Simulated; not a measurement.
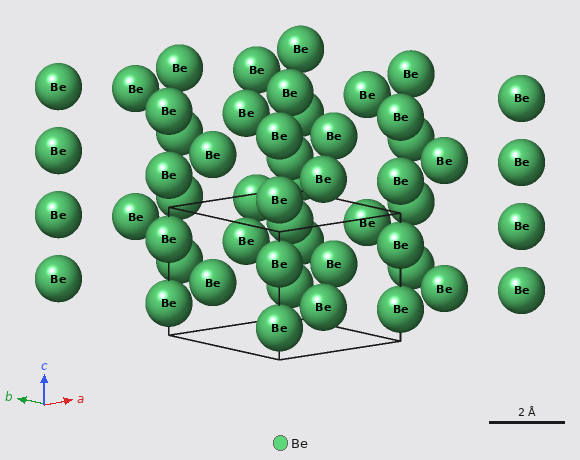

This is the input geometry for a relaxation of a crystal of Be (built on the graphite_194 type) (coarse preliminary run). A spheres-only model of the cell of the calculation, repeated 2 × 2 × 2 with one cell outlined, seen from a free direction.

Case: graphite type (P6_3/mmc, No. 194).

Theory: DFT PBE, scalar-relativistic, plane waves, PAW.

The input:
```yaml
crystal:
  lattice:
    - [3.6205669152, 0.0, 0.0]
    - [-1.8102834576, 3.1355029247, 0.0]
    - [0.0, 0.0, 3.6530186767]
  atoms:
    - { symbol: Be, position: [0.0, 0.0, 0.25] }
    - { symbol: Be, position: [0.0, 0.0, 0.75] }
    - { symbol: Be, position: [0.3333333333, 0.6666666667, 0.75] }
    - { symbol: Be, position: [0.6666666667, 0.3333333333, 0.25] }
basis:
  ecutwfc: 420
kpoints:
  mp_grid: { grid: [6, 6, 6] }
hamiltonian:
  xc: pbe
scf:
  occupations: { method: gaussian, width: 0.1 }
  lower_state_search: "off"
output:
  forces: true
  stress: true
  eigenvalues: true
relax:
  adjacent_minimum: "off"
  f_tol: 0.04
  max_steps: 70
  cell: { stress_tol: 0.4 }
```

What does the optimiser find from here?

After 1 accepted move (2 points after the start) the energy has fallen by 0.5 meV per atom. All forces vanish by symmetry, so only the cell relaxes. The pressure goes from 0.30 to 0.21 GPa. The SCF was repeated once at an unchanged geometry on a basis and grid sized afresh for the cell, which shifted the energy by less than 0.05 meV per atom at most. The atoms keep their places relative to the cell (all moves are under 0.005 Å). Cell: a = b 3.621 → 3.613 Å (−0.2 %), c 3.653 → 3.671 Å (+0.5 %). Volume +0.1 %. Among the contacts that change: Be1–Be2 1.827 → 1.835 Å, Be1–Be4 2.090 → 2.086 Å. The space group stays P6_3/mmc (No. 194).

History of the run:

```
step  E − E(0), meV/atom  pressure, GPa  volume, Å³/atom                      note
   0                0.00           0.30           10.368                          
   1               -0.46           0.21           10.374                          
   2               -0.47           0.21           10.374  same geometry, new basis
```

Final geometry:

```
Be
1.0
     3.61303    0.00000    0.00000
    -1.80652    3.12898    0.00000
     0.00000    0.00000    3.67061
Be
4
Direct
  0.00000 0.00000 0.25000
  0.00000 0.00000 0.75000
  0.33333 0.66667 0.75000
  0.66667 0.33333 0.25000
```

The PBE cell relaxation behind this (4 atoms in its input) took 1.2 s of wall time on one thread (processor not recorded). The program was a development build.
